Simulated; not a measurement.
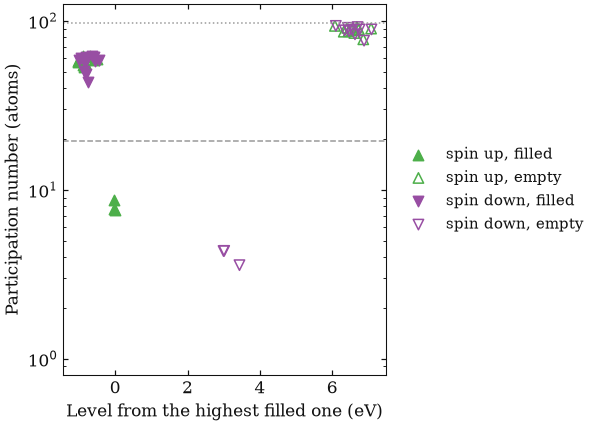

Levels near the gap of a 97-atom cell against the number of atoms over which each spreads (dotted: all atoms; dashed: a fifth of them). Host AlN with interstitial N.

The material is Al48N49 (defect cell), 97 atoms in the cell.

Level of theory: DFT, HSE06, PAW, plane waves, one k point, (0.25, 0.25, 0.25), 420 eV cutoff.

Which of these levels are localised (under the dashed line)?

6 of the 48 levels shown spread over less than a fifth of the cell: −0.05 eV (spin up, filled, over about 8 atoms, mostly N), −0.04 eV (spin up, filled, over about 9 atoms, mostly N), 0.00 eV (spin up, filled, over about 8 atoms, mostly N), 2.99 eV (spin down, empty, over about 4 atoms, mostly N), 3.01 eV (spin down, empty, over about 4 atoms, mostly N) and 3.43 eV (spin down, empty, over about 4 atoms, mostly N).

How far apart are the highest filled and the lowest empty level?

The lowest empty level lies 2.99 eV above the highest filled one.

What is the spin state?

The cell's moment is 3.0 μB.

One k point in a finite cell, so levels carry errors of tenths of an eV.

The HSE06 single point behind this (97 atoms in its input) needed 1.7 min on one NVIDIA H100 GPU, with 4 threads of AMD EPYC 7R13. Command: `dft run in.yaml --threads 4 --pin off --max-ram 42750MiB --runs-dir r --events-out ev --progress --plain --backend cuda --devices 0, --max-vram 37GiB`. The host was shared with other jobs. The program was a development build.
